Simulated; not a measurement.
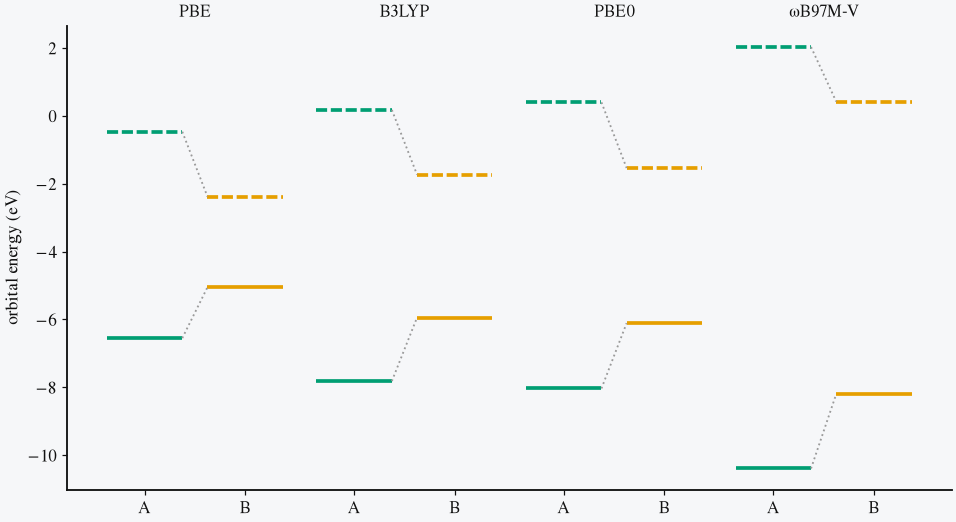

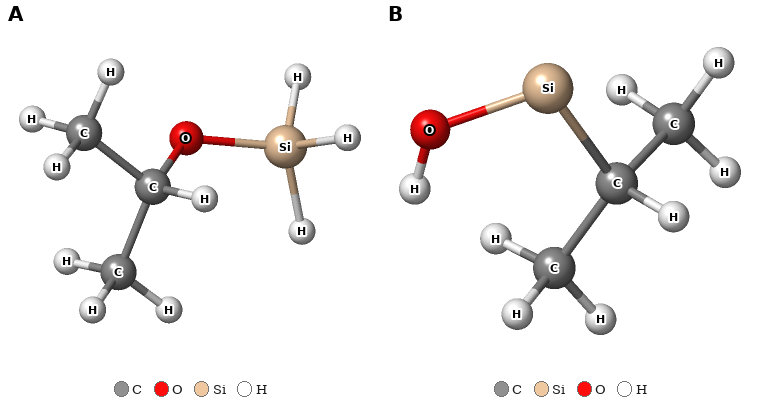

One change: A, C₃H₁₀OSi (SMILES CC(C)O[SiH3]), becomes B, C₃H₈OSi (SMILES CC(C)[Si]O). SiH₃O (bound through O) on C is replaced by SiHO (bound through Si). HOMO (solid) and LUMO (dashed) computed in def2-TZVPP at PBE0-D4/def2-TZVP geometries, both minima by their frequencies, gas phase. Empty levels above zero depend strongly on the basis.

What does the change do to HOMO and LUMO?

PBE: the HOMO rises by 1.50 eV, the LUMO falls by 1.91 eV, and the separation goes from 6.08 to 2.67 eV. B3LYP: the HOMO rises by 1.87 eV, the LUMO falls by 1.91 eV, and the separation goes from 7.99 to 4.21 eV. PBE0: the HOMO rises by 1.92 eV, the LUMO falls by 1.94 eV, and the separation goes from 8.43 to 4.57 eV. ωB97M-V: the HOMO rises by 2.19 eV, the LUMO falls by 1.61 eV, and the separation goes from 12.42 to 8.62 eV.

Do the functionals agree on the effect?

They agree on the direction for both levels; the HOMO shift lies between 1.50 and 2.19 eV and the LUMO shift between −1.94 and −1.61 eV, while the separations themselves differ by up to 6.3 eV between functionals.

Note: one conformer of each flexible molecule.
